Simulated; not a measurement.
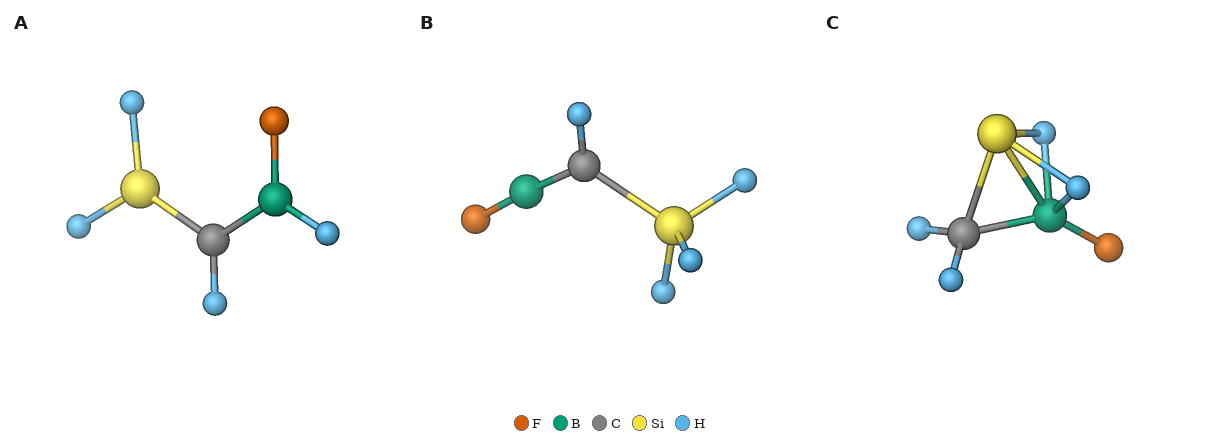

3 stationary structures of one formula. Geometries: PBE0-D4/def2-TZVP. Electronic energies: RHF-CCSD(T) (frozen core)/def2-TZVPP, without zero-point energy. No frequency run is at hand to confirm each as a minimum. Each is one conformer, not always the lowest.

> Which is lowest in energy, and by how much?

A is lowest (Cs); B lies 4.9 kcal/mol above it (Cs), C lies 10.4 kcal/mol above it (Cs).

Cost: 3 timed runs behind this (CCSD(T)/def2-TZVPP; inputs of 8 atoms) took 49 to 53 s of wall time each, on 2 threads of Arm Neoverse V1 or Arm Neoverse V2. The hosts were shared, and the program was a development build.
